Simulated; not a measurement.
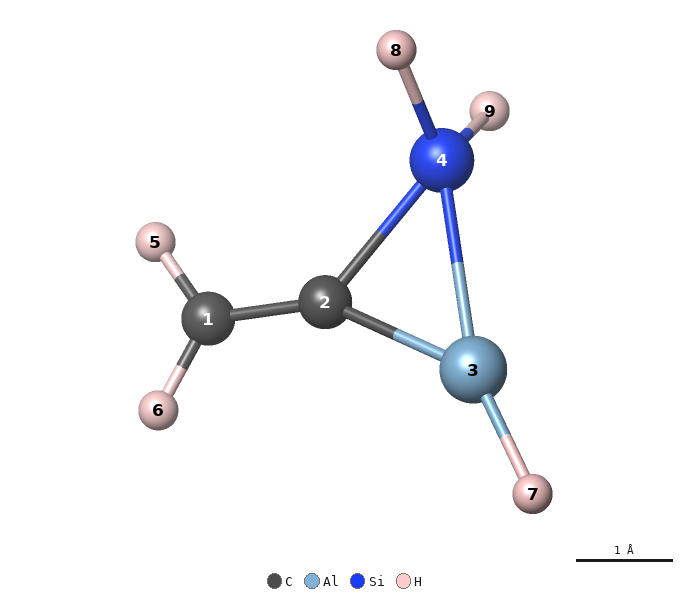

Numbered structure. The geometry was computed by an optimisation with PBE0-D4/def2-TZVP. No frequency run is at hand to confirm it as a minimum.

Which atoms are bonded, and how long are the bonds?

```csv
bond,length (Å)
C1–C2,1.333
C1–H5,1.091
C1–H6,1.090
C2–Al3,1.929
C2–Si4,1.918
Al3–Si4,2.351
Al3–H7,1.584
Si4–H8,1.492
Si4–H9,1.492
```

Cost: the PBE0-D4/def2-TZVP run behind this (9 atoms in its input) took 31 s (wall time) on 2 threads of Arm Neoverse V1. The host was shared, so the time is rough. The program was a development build.
